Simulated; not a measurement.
# ZnGeAs2: how the settings move a single-point run

How sensitive is a single-point run of ZnGeAs2 to its settings? A reference run comes first, then six runs with altered input. The cell is built on a prototype (ordering on zincblende) and needn't be the phase found in nature.

Method: reference: DFT, r2SCAN, plane waves, PAW.

1 further run of the same task is left out (it didn't finish).

**1. Starting point**

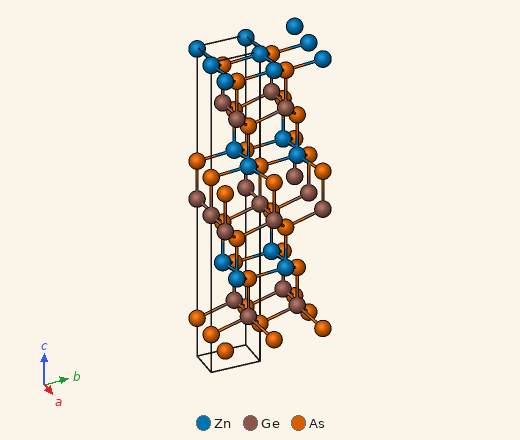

Start, viewed slightly off an axis; zinc blue, germanium brown, arsenic orange. 2×2×1 cells are drawn. The cell drawn here is the conventional one.

As a file:

```cif
data_structure
_symmetry_space_group_name_H-M 'P 1'
_symmetry_Int_Tables_number 1
_cell_length_a 6.9056
_cell_length_b 6.9056
_cell_length_c 6.9056
_cell_angle_alpha 33.868
_cell_angle_beta 33.868
_cell_angle_gamma 33.868
_cell_volume 91.14
loop_
_atom_site_label
_atom_site_type_symbol
_atom_site_fract_x
_atom_site_fract_y
_atom_site_fract_z
_atom_site_occupancy
Zn1 Zn 0.00830 0.00830 0.00830 1
Ge1 Ge 0.49287 0.49287 0.49287 1
As1 As 0.37074 0.37074 0.37074 1
As2 As 0.87809 0.87809 0.87809 1
```

**2. Baseline**

Input file input.yaml:

```yaml
crystal:
  lattice:
    - [2.0113925591, 1.1612780354, 6.5032812309]
    - [-2.0113925591, 1.1612780354, 6.5032812309]
    - [0.0, -2.3225560709, 6.5032812309]
  atoms:
    - { symbol: Zn, position: [1.0083023604, 0.0083023604, 0.0083023604] }
    - { symbol: Ge, position: [0.4928724512, 0.4928724512, 0.4928724512] }
    - { symbol: As, position: [0.3707354397, 0.3707354397, 0.3707354397] }
    - { symbol: As, position: [0.8780897488, 0.8780897488, 0.8780897488] }
kpoints:
  mp_grid: { grid: [6, 6, 6] }
hamiltonian:
  xc: r2scan
scf:
  occupations: { method: fermi_dirac, width: 0.02 }
  n_extra_bands: 5
output:
  forces: true
  stress: true
  eigenvalues: true
```

On the command line:

```console
dft run input.yaml --threads 4 --pin off --max-ram 3686MiB --backend cpu --events-out ev --progress --plain --runs-dir out
```

Standard output, shortened:

```text
Warning: RAYON_NUM_THREADS=4 ignored (pool sized by the plan → 4); use --threads N
[...]
scf.n_extra_bands = 5 over 28 filled bands (N_el = 56.0): the run solves 33 bands
[...]
Pseudopotentials: kind: paw
Pseudopotential: Zn, paw, valence charge 12, recommended cutoff 500 eV (meta_gga), Zn.paw
Pseudopotential: Ge, paw, valence charge 14, recommended cutoff 500 eV (meta_gga), Ge.paw
Pseudopotential: As, paw, valence charge 15, recommended cutoff 500 eV (meta_gga), As.paw
Functional definition: r2SCAN
[...]
Crystal: 4 atoms, lattice volume = 91.142 Å³
Basis set: ecut = 500 eV, 2345 PW (Γ), FFT grids on a1−a3, a2−a3, a3, exchange–correlation on 120×120×216 points (64 copies of the dense FFT grid, shifted against one another)
Bands: 33, of which v1, the nominal top of the filled ones, is band 28 counted from 1 (27 counted from 0)
Symmetry: 6 space group operations
Space group: R3m (ITA 160), of the structure as read, at distance tolerance 4.5e-5 Å
k-points: 32 of 216 (time reversal used)
[...]
SCF iter   1: F=—  HF=-17358.369951 eV  |F-HF|=—  |Δ(HF+E_count)|=         —  Δρ=1.07e-2  dr2=9.39e-2  dr2_τ=8.15e-3  ethr=1.77e-3  ⟨swp⟩=6.1  Hψ=4336  notcnv=0
[...]
SCF iter   8: F=-17358.361788 eV  HF=-17358.361788 eV  |F-HF|=2.65e-8  |Δ(HF+E_count)|=   3.61e-8  Δρ=4.48e-6  dr2=4.20e-8  dr2_τ=5.19e-10  ethr=1.79e-10  ⟨swp⟩=8.9  Hψ=4489  notcnv=0
[...]
SCF converged after 8 iterations
Free energy (F): -17358.361788 eV
[...]
E sigma→0 (E₀):  -17358.361236 eV
Entropy (-TS):   -0.001103 eV (-0.276 meV/atom)
Fermi energy:    8.098174 eV
[...]
--- Forces (eV/Å), atoms counted from 1 ---
  atom   1  Zn    -0.00000000     0.00000000    -0.00411222
  atom   2  Ge     0.00000000     0.00000000    -0.00325292
  atom   3  As     0.00000000    -0.00000000     0.00277282
  atom   4  As    -0.00000000    -0.00000000     0.00472903
[...]
--- Stress (GPa, compression-positive) ---
       -0.001592       0.000000       0.000000
        0.000000      -0.001592       0.000000
        0.000000       0.000000      -0.019256
  P = ⅓ Tr σ = -0.0075 GPa (-0.075 kbar)
--- Band table (eV; the first three rows and the last of 32) ---
[...]
```

Wall time 13 s (4 threads of Arm Neoverse N1, shared host); peak memory 0.59 GiB.

**3. Variant: xc_grid 3**

Edit input.yaml of step 2 so:

```diff
@@ -21 +21,3 @@
   eigenvalues: true
+basis:
+  xc_grid: 3
```

On the command line:

```console
dft run input.yaml --threads 4 --pin off --max-ram 3686MiB --backend cpu --events-out ev --progress --plain --runs-dir out
```

Standard output, shortened:

```text
Warning: RAYON_NUM_THREADS=4 ignored (pool sized by the plan → 4); use --threads N
[...]
scf.n_extra_bands = 5 over 28 filled bands (N_el = 56.0): the run solves 33 bands
[...]
[... 5 set-up lines as earlier in the session ...]
[...]
Crystal: 4 atoms, lattice volume = 91.142 Å³
Basis set: ecut = 500 eV, 2345 PW (Γ), FFT grids on a1−a3, a2−a3, a3, exchange–correlation on 90×90×162 points (27 copies of the dense FFT grid, shifted against one another)
Bands: 33, of which v1, the nominal top of the filled ones, is band 28 counted from 1 (27 counted from 0)
[... 1 set-up line as earlier in the session ...]
[...]
SCF iter   1: F=—  HF=-17358.369790 eV  |F-HF|=—  |Δ(HF+E_count)|=         —  Δρ=1.07e-2  dr2=9.39e-2  dr2_τ=8.15e-3  ethr=1.77e-3  ⟨swp⟩=6.1  Hψ=4336  notcnv=0
[...]
SCF iter   8: F=-17358.361627 eV  HF=-17358.361627 eV  |F-HF|=2.65e-8  |Δ(HF+E_count)|=   3.61e-8  Δρ=4.48e-6  dr2=4.20e-8  dr2_τ=5.18e-10  ethr=1.79e-10  ⟨swp⟩=8.9  Hψ=4487  notcnv=0
[...]
SCF converged after 8 iterations
Free energy (F): -17358.361627 eV
[...]
E sigma→0 (E₀):  -17358.361075 eV
Entropy (-TS):   -0.001103 eV (-0.276 meV/atom)
Fermi energy:    8.098171 eV
[...]
--- Forces (eV/Å), atoms counted from 1 ---
  atom   1  Zn    -0.00000000     0.00000000    -0.00409428
  atom   2  Ge     0.00000000     0.00000000    -0.00324588
  atom   3  As     0.00000000    -0.00000000     0.00274217
  atom   4  As    -0.00000000    -0.00000000     0.00472551
[...]
--- Stress (GPa, compression-positive) ---
       -0.001777       0.000000       0.000000
        0.000000      -0.001777       0.000000
        0.000000       0.000000      -0.019253
  P = ⅓ Tr σ = -0.0076 GPa (-0.076 kbar)
--- Band table (eV; the first three rows and the last of 32) ---
[...]
```

Run time: 12 s. Hardware: 4 threads of Arm Neoverse N1, shared host; peak memory 0.51 GiB.

Changing the numerical grids leaves the energy as it was (0.0 meV/atom).

**4. Changed: occupations.method cold, occupations.width 0.05**

Edit input.yaml of step 2 so:

```diff
@@ -15,3 +15,3 @@
 scf:
-  occupations: { method: fermi_dirac, width: 0.02 }
+  occupations: { method: cold, width: 0.05 }
   n_extra_bands: 5
```

On the command line:

```console
dft run input.yaml --threads 4 --pin off --max-ram 3686MiB --backend cpu --events-out ev --progress --plain --runs-dir out
```

Standard output, shortened:

```text
Warning: RAYON_NUM_THREADS=4 ignored (pool sized by the plan → 4); use --threads N
[...]
scf.n_extra_bands = 5 over 28 filled bands (N_el = 56.0): the run solves 33 bands
[...]
[... 5 set-up lines as earlier in the session ...]
[...]
Crystal: 4 atoms, lattice volume = 91.142 Å³
Basis set: ecut = 500 eV, 2345 PW (Γ), FFT grids on a1−a3, a2−a3, a3, exchange–correlation on 120×120×216 points (64 copies of the dense FFT grid, shifted against one another)
Bands: 33, of which v1, the nominal top of the filled ones, is band 28 counted from 1 (27 counted from 0)
[... 1 set-up line as earlier in the session ...]
[...]
SCF converged after 8 iterations
Stability not checked: this state was not tested for a lower state beside it, because cold or Methfessel-Paxton smearing, or corrected tetrahedra, fill the levels in a way that the test cannot read (fill_not_monotonic; see scf.lower_state_search)
Free energy (F): -17358.360839 eV
[...]
E sigma→0 (E₀):  -17358.361059 eV
Entropy (-TS):   0.000659 eV (0.165 meV/atom)
Fermi energy:    8.082639 eV
[...]
--- Forces (eV/Å), atoms counted from 1 ---
  atom   1  Zn    -0.00000000     0.00000000    -0.00494992
  atom   2  Ge     0.00000000    -0.00000000     0.01298525
  atom   3  As     0.00000000     0.00000000    -0.00030142
  atom   4  As    -0.00000000     0.00000000    -0.00770831
[...]
--- Stress (GPa, compression-positive) ---
       -0.007845       0.000000       0.000000
        0.000000      -0.007845      -0.000000
        0.000000      -0.000000       0.015117
  P = ⅓ Tr σ = -0.0002 GPa (-0.002 kbar)
--- Band table (eV; the first three rows and the last of 32) ---
[...]
```

It took 13 s on 4 threads of Arm Neoverse N1, shared host; peak memory 0.59 GiB.

Changing the smearing hardly moves the energy: 0.0 meV/atom.

**5. Variant: mixing.ndim 30**

Edit input.yaml of step 2 so:

```diff
@@ -17,2 +17,4 @@
   n_extra_bands: 5
+  mixing: { ndim: 30 }
+  max_iter: 69
 output:
```

On the command line:

```console
dft run input.yaml --threads 4 --pin off --max-ram 3686MiB --backend cpu --events-out ev --progress --plain --runs-dir out
```

Standard output, shortened:

```text
Warning: RAYON_NUM_THREADS=4 ignored (pool sized by the plan → 4); use --threads N
[...]
scf.n_extra_bands = 5 over 28 filled bands (N_el = 56.0): the run solves 33 bands
[...]
[... 5 set-up lines as earlier in the session ...]
[...]
Crystal: 4 atoms, lattice volume = 91.142 Å³
Basis set: ecut = 500 eV, 2345 PW (Γ), FFT grids on a1−a3, a2−a3, a3, exchange–correlation on 120×120×216 points (64 copies of the dense FFT grid, shifted against one another)
Bands: 33, of which v1, the nominal top of the filled ones, is band 28 counted from 1 (27 counted from 0)
[... 1 set-up line as earlier in the session ...]
[...]
SCF iter   1: F=—  HF=-17358.369951 eV  |F-HF|=—  |Δ(HF+E_count)|=         —  Δρ=1.07e-2  dr2=9.39e-2  dr2_τ=8.15e-3  ethr=1.77e-3  ⟨swp⟩=6.1  Hψ=4336  notcnv=0
[...]
SCF iter   8: F=-17358.361788 eV  HF=-17358.361788 eV  |F-HF|=2.65e-8  |Δ(HF+E_count)|=   3.61e-8  Δρ=4.48e-6  dr2=4.20e-8  dr2_τ=5.19e-10  ethr=1.79e-10  ⟨swp⟩=8.9  Hψ=4489  notcnv=0
[...]
SCF converged after 8 iterations
Free energy (F): -17358.361788 eV
[...]
E sigma→0 (E₀):  -17358.361236 eV
Entropy (-TS):   -0.001103 eV (-0.276 meV/atom)
Fermi energy:    8.098174 eV
[...]
--- Forces (eV/Å), atoms counted from 1 ---
  atom   1  Zn    -0.00000000     0.00000000    -0.00411222
  atom   2  Ge     0.00000000     0.00000000    -0.00325292
  atom   3  As     0.00000000    -0.00000000     0.00277282
  atom   4  As    -0.00000000    -0.00000000     0.00472903
[...]
--- Stress (GPa, compression-positive) ---
       -0.001592       0.000000       0.000000
        0.000000      -0.001592       0.000000
        0.000000       0.000000      -0.019256
  P = ⅓ Tr σ = -0.0075 GPa (-0.075 kbar)
--- Band table (eV; the first three rows and the last of 32) ---
[...]
```

Wall time 13 s (4 threads of Arm Neoverse N1, shared host); peak memory 0.59 GiB.

Energy and cycle count are those of the reference, so the change (mixing) left the result and the number of cycles as they were.

**6. Changed: occupations.method gaussian, occupations.width 0.05**

Edit input.yaml of step 2 so:

```diff
@@ -15,3 +15,3 @@
 scf:
-  occupations: { method: fermi_dirac, width: 0.02 }
+  occupations: { method: gaussian, width: 0.05 }
   n_extra_bands: 5
```

On the command line:

```console
dft run input.yaml --threads 4 --pin off --max-ram 3686MiB --backend cpu --events-out ev --progress --plain --runs-dir out
```

Standard output, shortened:

```text
Warning: RAYON_NUM_THREADS=4 ignored (pool sized by the plan → 4); use --threads N
[...]
scf.n_extra_bands = 5 over 28 filled bands (N_el = 56.0): the run solves 33 bands
[...]
[... 5 set-up lines as earlier in the session ...]
[...]
Crystal: 4 atoms, lattice volume = 91.142 Å³
Basis set: ecut = 500 eV, 2345 PW (Γ), FFT grids on a1−a3, a2−a3, a3, exchange–correlation on 120×120×216 points (64 copies of the dense FFT grid, shifted against one another)
Bands: 33, of which v1, the nominal top of the filled ones, is band 28 counted from 1 (27 counted from 0)
[... 1 set-up line as earlier in the session ...]
[...]
SCF iter   1: F=—  HF=-17358.369957 eV  |F-HF|=—  |Δ(HF+E_count)|=         —  Δρ=1.07e-2  dr2=9.40e-2  dr2_τ=8.15e-3  ethr=1.77e-3  ⟨swp⟩=6.0  Hψ=4282  notcnv=0
[...]
SCF iter   8: F=-17358.361748 eV  HF=-17358.361748 eV  |F-HF|=7.07e-9  |Δ(HF+E_count)|=   2.80e-8  Δρ=3.76e-6  dr2=1.24e-8  dr2_τ=1.61e-10  ethr=1.79e-10  ⟨swp⟩=8.9  Hψ=4532  notcnv=0
[...]
SCF converged after 8 iterations
Free energy (F): -17358.361748 eV
[...]
E sigma→0 (E₀):  -17358.361233 eV
Entropy (-TS):   -0.001032 eV (-0.258 meV/atom)
Fermi energy:    8.097358 eV
[...]
--- Forces (eV/Å), atoms counted from 1 ---
  atom   1  Zn    -0.00000000     0.00000000    -0.00435255
  atom   2  Ge     0.00000000     0.00000000    -0.00271378
  atom   3  As     0.00000000    -0.00000000     0.00283057
  atom   4  As    -0.00000000    -0.00000000     0.00419636
[...]
--- Stress (GPa, compression-positive) ---
       -0.001020       0.000000       0.000000
        0.000000      -0.001020       0.000000
        0.000000       0.000000      -0.019638
  P = ⅓ Tr σ = -0.0072 GPa (-0.072 kbar)
--- Band table (eV; the first three rows and the last of 32) ---
[...]
```

It took 12 s on 4 threads of Arm Neoverse N1, shared host; peak memory 0.59 GiB.

Changing the smearing hardly moves the energy: 0.0 meV/atom.

**7. Changing settings: ecutwfc 250**

Edit input.yaml of step 2 so:

```diff
@@ -21 +21,3 @@
   eigenvalues: true
+basis:
+  ecutwfc: 250
```

On the command line:

```console
dft run input.yaml --threads 4 --pin off --max-ram 3686MiB --backend cpu --events-out ev --progress --plain --runs-dir out
```

Standard output, shortened:

```text
Warning: basis.ecutwfc = 250 eV is below the records' recommended 500 eV, and the density's cutoff is lower with it unless basis.ecutrho_ratio is high enough to keep the records' density cutoff: compare with a run at a higher cutoff
Warning: RAYON_NUM_THREADS=4 ignored (pool sized by the plan → 4); use --threads N
[...]
scf.n_extra_bands = 5 over 28 filled bands (N_el = 56.0): the run solves 33 bands
[...]
[... 5 set-up lines as earlier in the session ...]
[...]
Crystal: 4 atoms, lattice volume = 91.142 Å³
Basis set: ecut = 250 eV, 821 PW (Γ), FFT grids on a1−a3, a2−a3, a3, exchange–correlation on 96×96×144 points (64 copies of the dense FFT grid, shifted against one another)
[...]
[... 1 set-up line as earlier in the session ...]
k-points: 32 of 216 (time reversal used)
[...]
SCF iter   1: F=—  HF=-17354.701649 eV  |F-HF|=—  |Δ(HF+E_count)|=         —  Δρ=5.21e-3  dr2=4.75e-2  dr2_τ=2.04e-2  ethr=1.77e-3  ⟨swp⟩=6.1  Hψ=3809  notcnv=0
[...]
SCF iter   8: F=-17354.458834 eV  HF=-17354.458834 eV  |F-HF|=8.70e-9  |Δ(HF+E_count)|=   3.51e-7  Δρ=7.44e-6  dr2=3.52e-8  dr2_τ=8.81e-10  ethr=1.79e-10  ⟨swp⟩=7.3  Hψ=3977  notcnv=0
[...]
SCF converged after 8 iterations
Free energy (F): -17354.458834 eV
[...]
E sigma→0 (E₀):  -17354.458285 eV
Entropy (-TS):   -0.001097 eV (-0.274 meV/atom)
Fermi energy:    8.050662 eV
[...]
--- Forces (eV/Å), atoms counted from 1 ---
  atom   1  Zn    -0.00000000     0.00000000    -0.04479216
  atom   2  Ge     0.00000000    -0.00000000     0.10494654
  atom   3  As     0.00000000    -0.00000000     0.01141804
  atom   4  As    -0.00000000     0.00000000    -0.07164523
[...]
--- Stress (GPa, compression-positive) ---
        0.644202       0.000000       0.000000
        0.000000       0.644202       0.000000
        0.000000       0.000000       0.275559
  P = ⅓ Tr σ = 0.5213 GPa (5.213 kbar)
--- Band table (eV; the first three rows and the last of 32) ---
[...]
```

Wall time 4.8 s (4 threads of Arm Neoverse N1, shared host); peak memory 0.41 GiB.

Changing the cutoff moves the energy by +975.7 meV/atom, and the pressure goes from 0.0 to 0.5 GPa and the largest force goes from 0.00 to 0.10 eV/Å. The lower cutoff gives the higher energy: the smaller basis describes the state less well. The log warns that the cutoff is under what these potentials recommend, so the shift is basis error. Cost: 4.8 s against 13 s.

**8. Changing settings: dispersion rvv10**

Edit input.yaml of step 2 so:

```diff
@@ -14,2 +14,3 @@
   xc: r2scan
+  dispersion: rvv10
 scf:
```

On the command line:

```console
dft run input.yaml --threads 4 --pin off --max-ram 3686MiB --backend cpu --events-out ev --progress --plain --runs-dir out
```

Standard output, shortened:

```text
Warning: RAYON_NUM_THREADS=4 ignored (pool sized by the plan → 4); use --threads N
[...]
scf.n_extra_bands = 5 over 28 filled bands (N_el = 56.0): the run solves 33 bands
[...]
[... 4 set-up lines as earlier in the session ...]
Functional definition: r2SCAN+rVV10
[...]
Crystal: 4 atoms, lattice volume = 91.142 Å³
Basis set: ecut = 500 eV, 2345 PW (Γ), FFT grids on a1−a3, a2−a3, a3, exchange–correlation on 144×144×240 points (64 copies of the dense FFT grid, shifted against one another)
Bands: 33, of which v1, the nominal top of the filled ones, is band 28 counted from 1 (27 counted from 0)
[... 1 set-up line as earlier in the session ...]
[...]
SCF iter   1: F=—  HF=-17353.487530 eV  |F-HF|=—  |Δ(HF+E_count)|=         —  Δρ=1.01e-2  dr2=8.51e-2  dr2_τ=7.91e-3  ethr=1.77e-3  ⟨swp⟩=6.1  Hψ=4324  notcnv=0
[...]
SCF iter   8: F=-17353.483074 eV  HF=-17353.483074 eV  |F-HF|=3.67e-8  |Δ(HF+E_count)|=   4.92e-8  Δρ=7.00e-6  dr2=6.37e-8  dr2_τ=8.66e-10  ethr=1.79e-10  ⟨swp⟩=8.8  Hψ=4446  notcnv=0
[...]
SCF converged after 8 iterations
Free energy (F): -17353.483074 eV
[...]
E sigma→0 (E₀):  -17353.482542 eV
Entropy (-TS):   -0.001064 eV (-0.266 meV/atom)
Fermi energy:    8.079488 eV
[...]
--- Forces (eV/Å), atoms counted from 1 ---
  atom   1  Zn    -0.00000000     0.00000000    -0.00678075
  atom   2  Ge     0.00000000    -0.00000000     0.00079380
  atom   3  As     0.00000000     0.00000000    -0.01591416
  atom   4  As    -0.00000000    -0.00000000     0.02202924
[...]
--- Stress (GPa, compression-positive) ---
       -0.818365       0.000000       0.000000
        0.000000      -0.818365       0.000000
        0.000000       0.000000      -0.839238
  P = ⅓ Tr σ = -0.8253 GPa (-8.253 kbar)
--- Band table (eV; the first three rows and the last of 32) ---
[...]
```

Run time: 18 s. Hardware: 4 threads of Arm Neoverse N1, shared host; peak memory 0.73 GiB.

Changing the dispersion term moves the energy by +1.22 eV/atom, and the pressure goes from 0.0 to -0.8 GPa. Cost: 18 s against 13 s.

**9. Side by side**

| run | ending | energy change | pressure (GPa) | gap (eV) | force (eV/Å) | cycles | time |
| --- | --- | --- | --- | --- | --- | --- | --- |
| reference | converged | 0 | 0.0 | 0.00 | 0.00 | 8 | 13 s |
| 1: xc_grid 3 | converged | 0.0 meV/atom | 0.0 | 0.00 | 0.00 | 8 | 12 s |
| 2: occupations.method cold, occupations.width 0.05 | converged | 0.0 meV/atom (σ→0) | 0.0 | 0.00 | 0.01 | 8 | 13 s |
| 3: mixing.ndim 30 | converged | 0.0 meV/atom | 0.0 | 0.00 | 0.00 | 8 | 13 s |
| 4: occupations.method gaussian, occupations.width 0.05 | converged | 0.0 meV/atom (σ→0) | 0.0 | 0.00 | 0.00 | 8 | 12 s |
| 5: ecutwfc 250 | converged | +975.7 meV/atom | 0.5 | 0.00 | 0.10 | 8 | 4.8 s |
| 6: dispersion rvv10 | converged | +1.22 eV/atom (offset of the dispersion model) | -0.8 | 0.00 | 0.02 | 8 | 18 s |

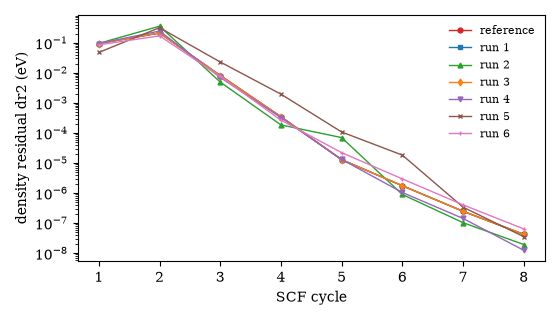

Residual by cycle in the longest SCF loop of each run; runs are numbered as in the table.

What this shows: Semilocal functionals close small gaps, so the missing gap need not be the real solid's. Run 5 ran under the cutoff that the potentials recommend, as the log warns, so basis error is mixed into its values, and swamps them where the cutoff is far short. Of the variants the dearest is «dispersion rvv10» (18 s), the cheapest «ecutwfc 250» (4.8 s), on a shared host.
